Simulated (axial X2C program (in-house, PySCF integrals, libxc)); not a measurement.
# LaLi: relativistic diatomic calculation

- system: LaLi. The reference is closed-shell LaLi; the roots are vertical excitation energies. The distance is the PBE0 minimum at charge 0.
- method: EOM-EE-CCSD, two-component X2C with atomic mean-field Coulomb and Gaunt terms, La dyall-cv3z, Li dyall-acv3z (cores contracted) (axial X2C program (in-house, PySCF integrals, libxc))

Results in brief:

```tsv
quantity	value
outcome	converged
HF energy of the reference LaLi	−8493.31490 hartree
MP2 energy of the reference LaLi	−8493.58561 hartree
CCSD energy of the reference LaLi (with the MP2 share of the virtual spinors left out of the coupled-cluster step)	−8493.60765 hartree
CCSD(T) energy of the reference LaLi	−8493.62048 hartree
T1 diagnostic (spinor form; for a closed shell √2 times the usual value)	0.042
hardware	1 thread of Arm Neoverse N1, 98 GiB of memory available, shared host
wall time	90 s
peak memory	0.77 GiB
```

Input file:
```
{"zs": [57, 3], "q": 0, "bas": ["dyall-cv3z", "dyall-acv3z"], "r0": 3.13, "eom": "ee", "thr": -2.0, "nmax": 88}
```

The line is the task of a batch: nuclear charges, charge, bases, a first guess of the distance and further settings. This report covers the levels named above. The log is that of the reference distance 3.355 Å.

The run was one of a batch that the task file lists, launched with:
```bash
python <driver script> task.json out
```

The program's output:
```
two-component X2C + atomic mean field  HF
basis functions 204  fitting functions 931  grid points 5089
iter        total energy     max residual
   1      -8493.294907495     4.79e-01
   2      -8493.313045718     7.16e-03
   3      -8493.314007159     2.51e-02
   4      -8493.314294011     6.58e-03
   5      -8493.314418409     4.66e-03
   6      -8493.314461071     3.44e-03
   7      -8493.314566802     1.29e-03
   8      -8493.314648310     2.43e-03
   9      -8493.314717033     2.69e-03
  10      -8493.314762357     9.45e-04
  11      -8493.314808540     9.84e-04
  12      -8493.314856484     2.36e-03
  13      -8493.314889652     1.88e-03
  14      -8493.314899904     6.00e-04
  15      -8493.314901723     8.00e-05
  16      -8493.314902360     2.11e-04
  17      -8493.314902739     1.68e-04
  18      -8493.314902850     4.57e-05
  19      -8493.314902871     8.73e-06
  20      -8493.314902875     1.35e-05
  21      -8493.314902876     4.92e-06
  22      -8493.314902876     4.62e-07
converged
one-electron -11627.96601224  Coulomb 3317.55671468  exact exchange -204.27486532  xc functional 0.00000000  nuclear repulsion 26.97147632  atomic mean-field constant -5.60221631
correlated 12  virtual 302  natural virtual 88  E(MP2) -0.270702148  MP2 remainder -0.039321261
iter   CCSD correlation   residual
   1     -0.242188075   1.73e-01
   2     -0.250843463   8.77e-02
   3     -0.253106190   4.65e-02
   4     -0.253083396   2.23e-02
   5     -0.253367739   1.07e-02
   6     -0.253407596   5.39e-03
   7     -0.253423164   2.56e-03
   8     -0.253440721   1.60e-03
   9     -0.253426778   1.15e-03
  10     -0.253432342   8.76e-04
  11     -0.253427448   6.43e-04
  12     -0.253428762   4.82e-04
  13     -0.253430160   3.34e-04
  14     -0.253429164   2.27e-04
  15     -0.253428958   1.41e-04
  16     -0.253429014   8.18e-05
  17     -0.253429005   4.67e-05
  18     -0.253429237   2.64e-05
  19     -0.253429259   1.49e-05
  20     -0.253429252   8.34e-06
(T) -0.012823690347913188  T1 0.0423  D1 0.0858  max T2 0.118
EOM-EE-CCSD roots
2*Omega      energy/Eh   energy/eV  one-particle weight
    0       0.01280096      0.3483      0.937
    0       0.01891134      0.5146      0.926
    0       0.02143636      0.5833      0.938
    0       0.03437425      0.9354      0.913
    0       0.03726553      1.0140      0.937
    2       0.00345815      0.0941      0.956
    2       0.01472950      0.4008      0.934
    2       0.02251341      0.6126      0.937
    2       0.02956960      0.8046      0.917
    4       0.00601439      0.1637      0.955
    4       0.02136564      0.5814      0.935
    4       0.03278729      0.8922      0.914
    6       0.01221098      0.3323      0.957
```

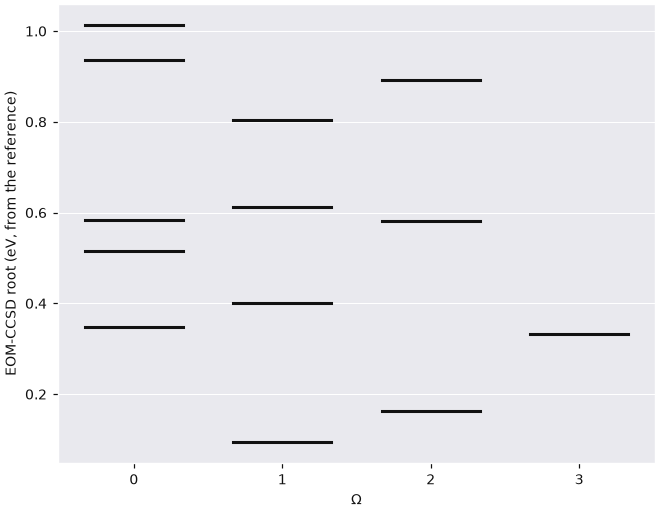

**Figure 1.** EOM-CCSD roots by Ω at 3.35 Å. The lowest has Ω = 1 and lies at 0.094 eV, with one-particle weight 0.96.
